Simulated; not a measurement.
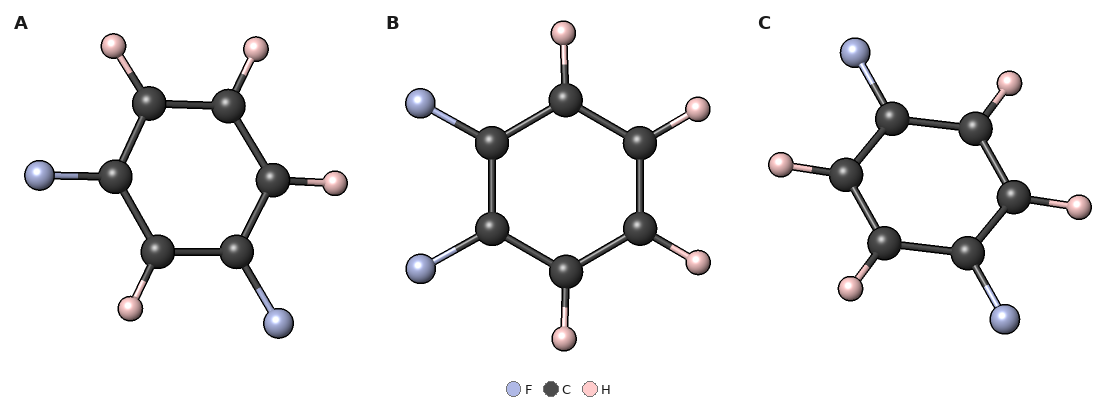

Figure made from data computed with an electronic-structure code.

Q: Match each picture to its SMILES.
(1) Fc1ccc(F)cc1
(2) Fc1cccc(F)c1
(3) Fc1ccccc1F

A: A is (2), B is (3), C is (1).

Run times: 3 timed runs behind this took 10 to 14 s of wall time each, on 2 threads of AMD EPYC 7R13, plus one NVIDIA H100 GPU for one of the runs. Shared hosts and GPUs; development build.
